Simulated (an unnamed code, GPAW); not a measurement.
**Screening of a field by Na/Al(100)**

Wanted: the out-of-plane polarisability of Na/Al(100).

Method: unnamed-code plane waves; slab in vacuum with a dipole correction, relaxation; PAW set soft_1, in the first sound run; inputs show where later runs differ, in GPAW 26.7.0 and the unnamed code.

## Step 1: Starting point

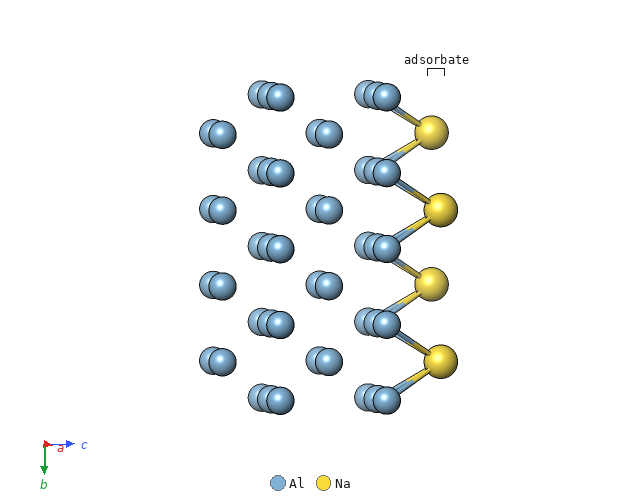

The cell as given, from the side, with the c axis across the page (aluminium light blue, sodium yellow). 1×2×1 cells are drawn. Bonds to atoms that aren't drawn are left out. Some periodic images of atoms are drawn too.

The cell holds 18 atoms: 16 Al and 2 Na. Cell: a = 5.728 Å, b = 5.728 Å, c = 26.307 Å, α = 90.0°, β = 90.0°, γ = 90.0°. Vacuum lies along c.

## Step 2: Relaxation

The atoms are relaxed first, since the surface dipole, and with it the work function, follows the positions of the outer layers. The lowest 8 atoms are held at bulk positions and keep their forces.

input.yaml reads:

```yaml
crystal:
  lattice:
    - [5.7275649276, 0.0, 0.0]
    - [0.0, 5.7275649276, 0.0]
    - [0.0, 0.0, 26.3067162118]
  atoms:
    - { symbol: Al, position: [0.25, 0.25, 0.3421179568] }
    - { symbol: Al, position: [0.0, 0.0, 0.4190944971] }
    - { symbol: Al, position: [0.25, 0.25, 0.4960710373] }
    - { symbol: Al, position: [0.0, 0.0, 0.5730475776] }
    - { symbol: Al, position: [0.25, 0.75, 0.3421179568] }
    - { symbol: Al, position: [0.0, 0.5, 0.4190944971] }
    - { symbol: Al, position: [0.25, 0.75, 0.4960710373] }
    - { symbol: Al, position: [0.0, 0.5, 0.5730475776] }
    - { symbol: Al, position: [0.75, 0.25, 0.3421179568] }
    - { symbol: Al, position: [0.5, 0.0, 0.4190944971] }
    - { symbol: Al, position: [0.75, 0.25, 0.4960710373] }
    - { symbol: Al, position: [0.5, 0.0, 0.5730475776] }
    - { symbol: Al, position: [0.75, 0.75, 0.3421179568] }
    - { symbol: Al, position: [0.5, 0.5, 0.4190944971] }
    - { symbol: Al, position: [0.75, 0.75, 0.4960710373] }
    - { symbol: Al, position: [0.5, 0.5, 0.5730475776] }
    - { symbol: Na, position: [0.25, 0.25, 0.6578820432] }
    - { symbol: Na, position: [0.75, 0.75, 0.6578820432] }
kpoints:
  mp_grid: { grid: [6, 6, 1] }
hamiltonian:
  xc: pbe
  pseudopotentials: { kind: paw, paw: { folder: soft_1 } }
scf:
  occupations: { method: fermi_dirac, width: 0.1 }
efield:
  axis: 3
  dipole_correction: true
  ramp_width: 0.05
relax:
  f_tol: 0.02
  max_steps: 60
  constraints: [{ sites: [0, 1, 4, 5, 8, 9, 12, 13] }]
output:
  write_potential: true
  write_density: true
  volumetric_format: npy
```

The run is started by

```sh
dft run input.yaml --threads 4 --pin off --max-ram 8192MiB --backend cpu --events-out ev --progress --plain --runs-dir out
```

Numbers of over 12 decimals in the logs are rounded to 6 here.

The program printed:

```text
Engine: dft, aarch64-unknown-linux-gnu
Pseudopotentials: kind: paw
Pseudopotential: Al, paw, valence charge 3, recommended cutoff 420 eV (normal), soft_1/Al.paw
Pseudopotential: Na, paw, valence charge 9, recommended cutoff 420 eV (normal), soft_1/Na.paw
Functional definition: PBE
  parameter kappa = 0.804
  parameter beta = 0.066725
  exchange = pbe_x(kappa = kappa, mu = beta*pi^2/3)
  correlation = pbe_c(beta = beta)
Crystal: 18 atoms, lattice volume = 862.992 Å³
Basis set: ecut = 420 eV, 16891 PW (Γ), exchange–correlation on 80×80×360 points (8 copies of the dense FFT grid, shifted against one another)
Bands: 51, of which v1, the nominal top of the filled ones, is band 33 counted from 1 (32 counted from 0)
Symmetry: 16 space group operations
Space group: P4mm (ITA 99), of the structure as read, at distance tolerance 9.5e-5 Å
k-points: 10 of 36
Non-local potential: Al, projectors of the file, l = 0: 2, l = 1: 2, l = 2: 1
Non-local potential: Na, projectors of the file, l = 0: 3, l = 1: 2, l = 2: 1
PAW form: soft (Blöchl's): semilocal exchange-correlation on the pseudo side does not see the compensation charge
PAW one-centre angular grid: Al, 110 points (default); XC on 64 Gauss nodes
PAW one-centre angular grid: Na, 110 points (default); XC on 64 Gauss nodes
Initial density: superposition of atomic densities (neutral atoms: chi_scale 0, normalization atom)
Initial wavefunctions: pseudopotential atomic-orbital guess
Functional: x = pbe(κ = 0.804, μ = 0.219515), c = pbe(β = 0.066725)
SCF iter   1: F=—  HF=-11573.827143 eV  |F-HF|=—  |Δ(HF+E_count)|=         —  Δρ=1.53e-2  dr2=2.71e1  ethr=3.10e-3  p=-0.000 e·Å  D=-7.13e-8 V/Å  ΔV_dip=0.00 eV  dr2_dipole=1.12e0  V_vac-E_F(+/−)=6.38/6.38 eV  ⟨swp⟩=8.5  Hψ=2790  notcnv=0  defer=1
efield: sawtooth ramp at fractional position 0.9750 (placed from the atoms, in the widest stretch of the axis that holds none; the zero of the levels goes with the place), width 0.0500; the density the first Hamiltonian is built on has a dipole p = -0.000 e·Å; the dipole correction subtracts the counter field D = -7.13e-8 V/Å, which shifts the + side's vacuum level by +0.00 eV against the − side's; the planar-averaged density in the ramp window peaks in size at 1.1e-6 e/Å³
preconditioner: auto → LDOS  [metal: Δε(μ)=0.019 eV  Ē_g=6.419 eV  σ=0.100 eV  W_gap=0.05  n_scr=86 (ndim 8)  ℏωp=8.9 eV  f_vac=0.497  D(μ)=7.25/eV (n_scr^D=30)  β→1.0]
SCF iter   2: F=—  HF=-11580.647584 eV  |F-HF|=—  |Δ(HF+E_count)|=    6.82e0  Δρ=2.09e-2  dr2=3.93e2  ethr=3.10e-3  p=1.311 e·Å  D=2.75e-1 V/Å  ΔV_dip=-7.23 eV  dr2_dipole=3.61e2  V_vac-E_F(+/−)=-2.06/5.17 eV  ⟨swp⟩=19.6  Hψ=6857  notcnv=0  defer=10  recentre
SCF iter   3: F=—  HF=-11572.257808 eV  |F-HF|=—  |Δ(HF+E_count)|=    8.39e0  Δρ=1.11e-2  dr2=1.67e1  ethr=3.10e-3  p=0.044 e·Å  D=9.31e-3 V/Å  ΔV_dip=-0.24 eV  dr2_dipole=1.36e0  V_vac-E_F(+/−)=5.77/6.00 eV  ⟨swp⟩=14.7  Hψ=3956  notcnv=0  defer=1
SCF iter   4: F=—  HF=-11570.606051 eV  |F-HF|=—  |Δ(HF+E_count)|=    1.65e0  Δρ=5.78e-3  dr2=6.07e0  ethr=3.10e-3  p=-0.249 e·Å  D=-5.22e-2 V/Å  ΔV_dip=1.37 eV  dr2_dipole=1.25e0  V_vac-E_F(+/−)=6.54/5.18 eV  ⟨swp⟩=5.4  Hψ=1101  notcnv=0  defer=9
SCF iter   5: F=—  HF=-11569.831067 eV  |F-HF|=—  |Δ(HF+E_count)|=   7.75e-1  Δρ=1.13e-3  dr2=3.28e-1  ethr=3.10e-3  p=-0.331 e·Å  D=-6.95e-2 V/Å  ΔV_dip=1.83 eV  dr2_dipole=1.65e-1  V_vac-E_F(+/−)=6.17/4.38 eV  ⟨swp⟩=6.0  Hψ=1128  notcnv=0  defer=9
SCF iter   6: F=—  HF=-11569.693501 eV  |F-HF|=—  |Δ(HF+E_count)|=   1.38e-1  Δρ=9.08e-4  dr2=4.55e-1  ethr=4.96e-4  p=-0.006 e·Å  D=-1.22e-3 V/Å  ΔV_dip=0.03 eV  dr2_dipole=3.52e-1  V_vac-E_F(+/−)=4.47/4.45 eV  ⟨swp⟩=6.6  Hψ=1346  notcnv=0  defer=12
SCF iter   7: F=—  HF=-11569.628096 eV  |F-HF|=—  |Δ(HF+E_count)|=   6.54e-2  Δρ=2.60e-4  dr2=4.98e-2  ethr=4.96e-4  p=0.137 e·Å  D=2.88e-2 V/Å  ΔV_dip=-0.76 eV  dr2_dipole=3.70e-2  V_vac-E_F(+/−)=3.59/4.36 eV  ⟨swp⟩=5.7  Hψ=1000  notcnv=0  defer=8
SCF iter   8: F=—  HF=-11569.621542 eV  |F-HF|=—  |Δ(HF+E_count)|=   6.55e-3  Δρ=1.71e-4  dr2=1.66e-2  ethr=7.54e-5  p=0.183 e·Å  D=3.84e-2 V/Å  ΔV_dip=-1.01 eV  dr2_dipole=1.31e-2  V_vac-E_F(+/−)=3.33/4.34 eV  ⟨swp⟩=2.3  Hψ=638  notcnv=0  defer=7
SCF iter   9: F=—  HF=-11569.619663 eV  |F-HF|=—  |Δ(HF+E_count)|=   1.88e-3  Δρ=1.72e-4  dr2=8.43e-3  ethr=2.51e-5  p=0.333 e·Å  D=6.99e-2 V/Å  ΔV_dip=-1.84 eV  dr2_dipole=2.67e-3  V_vac-E_F(+/−)=2.48/4.32 eV  ⟨swp⟩=3.2  Hψ=901  notcnv=0  defer=7
SCF iter  10: F=—  HF=-11569.619258 eV  |F-HF|=—  |Δ(HF+E_count)|=   4.05e-4  Δρ=3.34e-5  dr2=3.33e-4  ethr=1.28e-5  p=0.324 e·Å  D=6.80e-2 V/Å  ΔV_dip=-1.79 eV  dr2_dipole=2.37e-4  V_vac-E_F(+/−)=2.52/4.31 eV  ⟨swp⟩=2.4  Hψ=642  notcnv=0  defer=7
SCF iter  11: F=-11569.619234 eV  HF=-11569.619236 eV  |F-HF|=1.78e-6  |Δ(HF+E_count)|=   2.29e-5  Δρ=9.60e-6  dr2=4.78e-6  ethr=1.52e-8  p=0.317 e·Å  D=6.66e-2 V/Å  ΔV_dip=-1.75 eV  dr2_dipole=1.32e-7  V_vac-E_F(+/−)=2.56/4.31 eV  ⟨swp⟩=13.8  Hψ=4954  notcnv=0
SCF 1 converged in 11 iterations: F = -11569.619234 eV  dr2 = 4.78e-6
  Residual-converged pass: ⟨swp⟩=1.1  Hψ=551  notcnv=0  max |occ|·‖R‖ = 7.0e-9 eV (tolerance 1.0e-8 eV)  dr2=4.78e-6  dr2_onsite=2.51e-8  max |Δocc| = 1.3e-11
  greatest PAW one-centre occupation: 0.999 electrons in one spin orbital (limit 2), on the Na atom at site 17 (counted from 0), in its partial waves of l = 0
relax step   1: F+E_penalty+E_count = -11569.61923373 eV  Δ(F+E_penalty+E_count) = +0.000e0 eV  max|allowed force component| = 5.211e-1 eV/Å  Δτ_max = 0.0000 Å  (11 SCF iters, dr2 threshold 1.00e-5 eV, accepted)
Initial density: handed on by an earlier stage of this run
Initial wavefunctions: those handed on with the density
iter 1 solved again at ethr=8.08e-5 eV; its pass at ethr=3.10e-3 eV (dr2=5.33e-2 eV) is discarded
SCF iter   1: F=—  HF=-11569.716914 eV  |F-HF|=—  |Δ(HF+E_count)|=         —  Δρ=7.64e-4  dr2=4.96e-2  ethr=8.08e-5  p=0.317 e·Å  D=6.66e-2 V/Å  ΔV_dip=-1.75 eV  dr2_dipole=1.77e-4  V_vac-E_F(+/−)=2.56/4.31 eV  ⟨swp⟩=2.4  Hψ=1862  notcnv=0  defer=7
efield: sawtooth ramp at fractional position 0.9750 (handed on by an earlier solve), width 0.0500; the density the first Hamiltonian is built on has a dipole p = 0.317 e·Å; the dipole correction subtracts the counter field D = 6.66e-2 V/Å, which shifts the + side's vacuum level by -1.75 eV against the − side's; the planar-averaged density in the ramp window peaks in size at 2.5e-6 e/Å³
[...]
preconditioner: auto → LDOS  [metal: Δε(μ)=0.029 eV  Ē_g=5.897 eV  σ=0.100 eV  W_gap=0.07  n_scr=86 (ndim 8)  ℏωp=8.9 eV  f_vac=0.499  D(μ)=8.92/eV (n_scr^D=38)  β→1.0]
SCF iter   2: F=—  HF=-11569.748952 eV  |F-HF|=—  |Δ(HF+E_count)|=   6.94e-3  Δρ=2.55e-4  dr2=1.05e-2  ethr=1.07e-4  p=0.292 e·Å  D=6.12e-2 V/Å  ΔV_dip=-1.61 eV  dr2_dipole=5.43e-3  V_vac-E_F(+/−)=2.71/4.32 eV  ⟨swp⟩=1.6  Hψ=633  notcnv=0  defer=6
SCF iter   3: F=—  HF=-11569.748783 eV  |F-HF|=—  |Δ(HF+E_count)|=   1.70e-4  Δρ=1.17e-4  dr2=3.06e-4  ethr=1.59e-5  p=0.287 e·Å  D=6.02e-2 V/Å  ΔV_dip=-1.58 eV  dr2_dipole=5.37e-5  V_vac-E_F(+/−)=2.73/4.32 eV  ⟨swp⟩=1.9  Hψ=679  notcnv=0  defer=6
SCF iter   4: F=—  HF=-11569.748607 eV  |F-HF|=—  |Δ(HF+E_count)|=   1.76e-4  Δρ=5.31e-5  dr2=7.37e-5  ethr=4.63e-7  p=0.286 e·Å  D=6.00e-2 V/Å  ΔV_dip=-1.58 eV  dr2_dipole=7.39e-7  V_vac-E_F(+/−)=2.74/4.32 eV  ⟨swp⟩=2.3  Hψ=924  notcnv=0  defer=6
SCF iter   5: F=-11569.748600 eV  HF=-11569.748600 eV  |F-HF|=6.32e-7  |Δ(HF+E_count)|=   7.15e-6  Δρ=5.72e-6  dr2=5.17e-7  ethr=6.39e-9  p=0.286 e·Å  D=6.00e-2 V/Å  ΔV_dip=-1.58 eV  dr2_dipole=2.25e-10  V_vac-E_F(+/−)=2.74/4.32 eV  ⟨swp⟩=11.8  Hψ=4563  notcnv=0
SCF 3 converged in 5 iterations: F = -11569.748600 eV  dr2 = 5.17e-7
relax step   3: F+E_penalty+E_count = -11569.74860024 eV  Δ(F+E_penalty+E_count) = -3.805e-2 eV  max|allowed force component| = 7.532e-3 eV/Å  Δτ_max = 0.1519 Å  (5 SCF iters, dr2 threshold 4.22e-6 eV, accepted)
iter 1 solved again at ethr=6.75e-10 eV; its pass at ethr=3.10e-3 eV (dr2=4.45e-7 eV) is discarded
SCF iter   1: F=—  HF=-11569.748686 eV  |F-HF|=—  |Δ(HF+E_count)|=         —  Δρ=5.79e-6  dr2=4.50e-7  ethr=6.75e-10  p=0.286 e·Å  D=6.00e-2 V/Å  ΔV_dip=-1.58 eV  dr2_dipole=9.39e-10  V_vac-E_F(+/−)=2.74/4.32 eV  ⟨swp⟩=1.0  Hψ=1260  notcnv=0  defer=6
efield: sawtooth ramp at fractional position 0.9750 (handed on by an earlier solve), width 0.0500; the density the first Hamiltonian is built on has a dipole p = 0.286 e·Å; the dipole correction subtracts the counter field D = 6.00e-2 V/Å, which shifts the + side's vacuum level by -1.58 eV against the − side's; the planar-averaged density in the ramp window peaks in size at 2.8e-6 e/Å³
preconditioner: auto → LDOS  [metal: Δε(μ)=0.013 eV  Ē_g=5.903 eV  σ=0.100 eV  W_gap=0.03  n_scr=86 (ndim 8)  ℏωp=8.9 eV  f_vac=0.499  D(μ)=8.76/eV (n_scr^D=38)  β→1.0]
SCF iter   2: F=—  HF=-11569.748600 eV  |F-HF|=—  |Δ(HF+E_count)|=   8.55e-5  Δρ=2.96e-6  dr2=1.26e-7  ethr=6.75e-10  p=0.286 e·Å  D=6.00e-2 V/Å  ΔV_dip=-1.58 eV  dr2_dipole=2.93e-10  V_vac-E_F(+/−)=2.74/4.32 eV  ⟨swp⟩=2.7  Hψ=885  notcnv=0  defer=6
SCF iter   3: F=-11569.748600 eV  HF=-11569.748600 eV  |F-HF|=7.87e-9  |Δ(HF+E_count)|=   9.36e-8  Δρ=1.70e-6  dr2=3.68e-8  ethr=1.52e-10  p=0.286 e·Å  D=6.00e-2 V/Å  ΔV_dip=-1.58 eV  dr2_dipole=1.27e-10  V_vac-E_F(+/−)=2.74/4.32 eV  ⟨swp⟩=10.8  Hψ=3415  notcnv=0
SCF 4 converged in 3 iterations: F = -11569.748600 eV  dr2 = 3.68e-8
relax step   4: F+E_penalty+E_count = -11569.74860047 eV  Δ(F+E_penalty+E_count) = -2.252e-7 eV  max|allowed force component| = 7.626e-3 eV/Å  Δτ_max = 0.0000 Å  (3 SCF iters, accepted)
NSCF: frozen V_eff on 10 k-points
the band table was solved once a step of the walk had ended and its energy, with any forces and stress, was formed, with the checks that follow a solve (3354 applications of the Hamiltonian). They found nothing against the state; the energy, forces and stress were not computed again (output.eigenvalues in the input reference)
SCF converged after 3 iterations
Free energy (F): -11569.748600 eV
Harris-Foulkes:  -11569.748600 eV  (|F-HF|=7.87e-9)
Internal energy: -11569.468586 eV  (E = F + TS)
E sigma→0 (E₀):  -11569.608593 eV
Entropy (-TS):   -0.280014 eV (-15.556 meV/atom)
Fermi energy:    0.461045 eV
Dipole field:    D = 0.060036 V/Å  (p = 0.286321 e·Å, saw-weighted, corrected)
Work function:   Φ+ = 2.7375 eV   Φ− = 4.3169 eV
Levels:          The Fermi level and band energies are counted from a zero that moves with the ramp; work functions are not
--- Per-component energies (eV) ---
  E_band       = -682.135495
  E_kinetic    = 568.100975
  E_local      = -21116.561562  (includes V_loc(G=0)·N_el)
  E_nonlocal   = 718.011627
  E_hartree    = 9974.653295
  E_xc         = -665.234998
  E_vxc        = -546.080972  (∫ρ·V_xc dr)
  E_paw        = -8096.771598  (= ΣΔE_a)
  E_vpaw       = -253.402452  (= ΣTr[D̂ρ^β])
  E_aug_tail   = -0.000002  (compensation charges beyond the density's cutoff)
  E_efield     = 0.008595  (sawtooth field / dipole correction)
  E_vefield    = -1.501895  (∫n·V_field dr)
  E_ewald      = 7048.325082
  E_smearing   = -0.280014  (= −TS)
  E_closure    = -0.000000  (closes the sum)
  Σ components = -11569.748600   (vs F -11569.748600, Δ=0.00e0)
--- Forces (eV/Å), atoms counted from 1 ---
  atom   1  Al     0.00000000     0.00000000    -0.08499064
  atom   2  Al     0.00000000    -0.00000000     0.07284546
  atom   3  Al     0.00000000     0.00000000     0.00168487
  atom   4  Al     0.00000000    -0.00000000     0.00336758
  atom   5  Al    -0.00000000     0.00000000    -0.08062606
  atom   6  Al     0.00000000     0.00000000     0.07284546
  atom   7  Al    -0.00000000     0.00000000     0.00389500
  atom   8  Al     0.00000000     0.00000000     0.00336758
  atom   9  Al     0.00000000     0.00000000    -0.08062606
  atom  10  Al    -0.00000000     0.00000000     0.07284546
  atom  11  Al     0.00000000     0.00000000     0.00389500
  atom  12  Al     0.00000000     0.00000000     0.00336758
  atom  13  Al     0.00000000    -0.00000000    -0.08499064
  atom  14  Al     0.00000000    -0.00000000     0.07284546
  atom  15  Al     0.00000000     0.00000000     0.00168487
  atom  16  Al     0.00000000    -0.00000000     0.00336758
  atom  17  Na    -0.00000000    -0.00000000     0.00762564
  atom  18  Na    -0.00000000     0.00000000     0.00762564
  max |Σ_I F_I| component: 2.98e-5 eV/Å
--- Band table (eV; the first three rows and the last of 10) ---
  k-point 0: bands = [... 29 lower, -0.6860, -0.6794, -0.0140, 0.1641, 0.1641, 0.2883, 0.4215, 0.7013, ... 14 higher]
  k-point 1: bands = [... 29 lower, -0.6261, 0.1104, 0.2796, 0.3460, 0.3543, 0.4523, 0.4727, 0.4895, ... 14 higher]
  k-point 2: bands = [... 29 lower, -0.5352, -0.4824, -0.0192, 0.4817, 0.6245, 0.8082, 0.9763, 1.7507, ... 14 higher]
  k-point 9: bands = [... 29 lower, 0.1683, 0.1951, 0.1951, 1.2939, 1.2939, 1.3150, 1.3150, 1.4735, ... 14 higher]
--- Relaxed structure (4 steps of the walk, 4 accepted, 0 SCFs on fresh bases) ---
  F+E_penalty+E_count = -11569.74860047 eV   max|allowed force component| = 7.626e-3 eV/Å
  atoms:
    - { symbol: Al, position: [0.25, 0.25, 0.3421179568] }
    - { symbol: Al, position: [0.0, 0.0, 0.419094] }
    - { symbol: Al, position: [0.25, 0.25, 0.495478] }
    - { symbol: Al, position: [0, 0, 0.572352] }
    - { symbol: Al, position: [0.25, 0.75, 0.3421179568] }
    - { symbol: Al, position: [0.0, 0.5, 0.419094] }
    - { symbol: Al, position: [0.25, 0.75, 0.495637] }
    - { symbol: Al, position: [0, 0.5, 0.572352] }
    - { symbol: Al, position: [0.75, 0.25, 0.3421179568] }
    - { symbol: Al, position: [0.5, 0.0, 0.419094] }
    - { symbol: Al, position: [0.75, 0.25, 0.495637] }
    - { symbol: Al, position: [0.5, 0, 0.572352] }
    - { symbol: Al, position: [0.75, 0.75, 0.3421179568] }
    - { symbol: Al, position: [0.5, 0.5, 0.419094] }
    - { symbol: Al, position: [0.75, 0.75, 0.495478] }
    - { symbol: Al, position: [0.5, 0.5, 0.572352] }
    - { symbol: Na, position: [0.25, 0.25, 0.667355] }
    - { symbol: Na, position: [0.75, 0.75, 0.667355] }
```

The job ended after 46 s (4 threads of Arm Neoverse V2, shared host; peak memory 1.4 GiB; 2.6 min of CPU time).

Relaxation path:

```csv
step,energy less that of the first step (eV),largest force component (eV/Å)
1,0.0000,0.5211
2,-0.0913,0.2597
3,-0.1294,0.0075
4,-0.1294,0.0076
```

The run keeps the 16 symmetry operations that it works with, so distortions that break them were not tested.

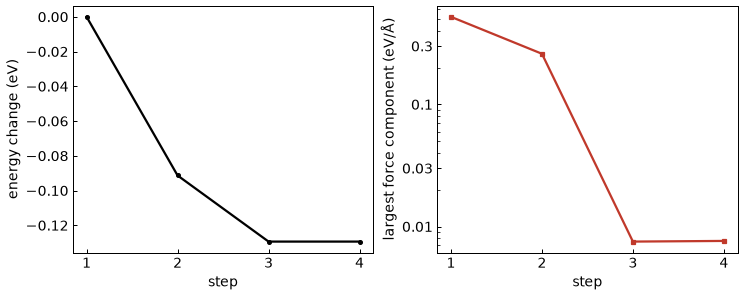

Energy and largest force along the relaxation.

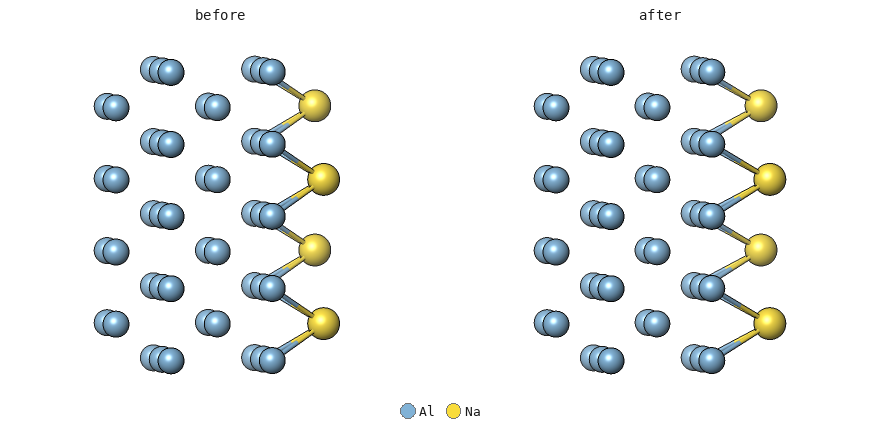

Before and after, at one scale. Bonds to atoms that aren't drawn are left out.

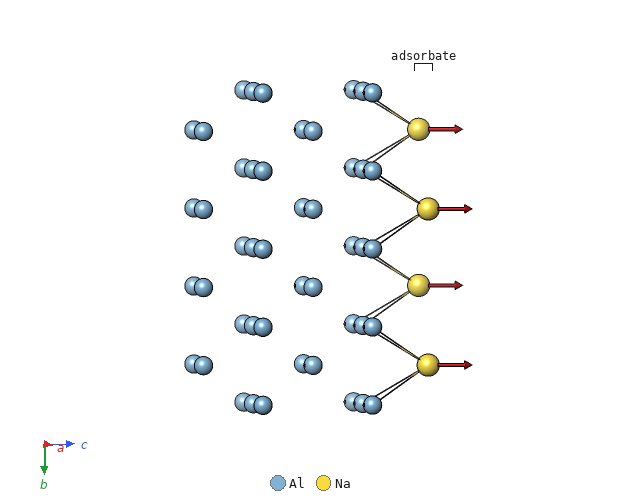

Displacements in the relaxation, exaggerated; the longest in the cell stands for 0.25 Å. Bonds to atoms that aren't drawn are left out. 1×2×1 cells are drawn. Some periodic images of atoms are drawn too.

The atoms that moved most (Å):

```csv
atom,dx,dy,dz,length
Na18,0.000,0.000,0.249,0.249
Na17,0.000,0.000,0.249,0.249
Al4,0.000,0.000,-0.018,0.018
Al8,0.000,0.000,-0.018,0.018
Al16,0.000,0.000,-0.018,0.018
Al12,0.000,0.000,-0.018,0.018
Al3,0.000,0.000,-0.016,0.016
Al15,0.000,0.000,-0.016,0.016
```

Final coordinates:

```
Al Na
1.0
     5.72756    0.00000    0.00000
     0.00000    5.72756    0.00000
     0.00000    0.00000   26.30672
Al Na
16 2
Direct
  0.25000 0.25000 0.34212
  0.00000 0.00000 0.41909
  0.25000 0.25000 0.49548
  0.00000 0.00000 0.57235
  0.25000 0.75000 0.34212
  0.00000 0.50000 0.41909
  0.25000 0.75000 0.49564
  0.00000 0.50000 0.57235
  0.75000 0.25000 0.34212
  0.50000 0.00000 0.41909
  0.75000 0.25000 0.49564
  0.50000 0.00000 0.57235
  0.75000 0.75000 0.34212
  0.50000 0.50000 0.41909
  0.75000 0.75000 0.49548
  0.50000 0.50000 0.57235
  0.25000 0.25000 0.66735
  0.75000 0.75000 0.66735
```

Numbers from this step:

| Item | Value |
| --- | --- |
| free energy | -11569.7486 eV |
| smearing term TS | 0.2800 eV |
| symmetry operations | 16 |
| upper work function | 2.738 eV |
| lower work function | 4.317 eV |
| dipole along the normal | 0.2863 e·Å |
| dipole field | 0.06004 V/Å |
| vacuum level above | 3.199 eV |
| vacuum level below | 4.778 eV |

[end of part 1 of 3]

[Logs are printed without paths, hosts, clocks, repeated set-up lines and the standing remarks that a program may print on its own settings, such as how far it seeks lower states.]

[Hosts, paths, dates, database ids (printed as entryN), source tags and the programs' standing remarks are cut or masked in the printed files.]
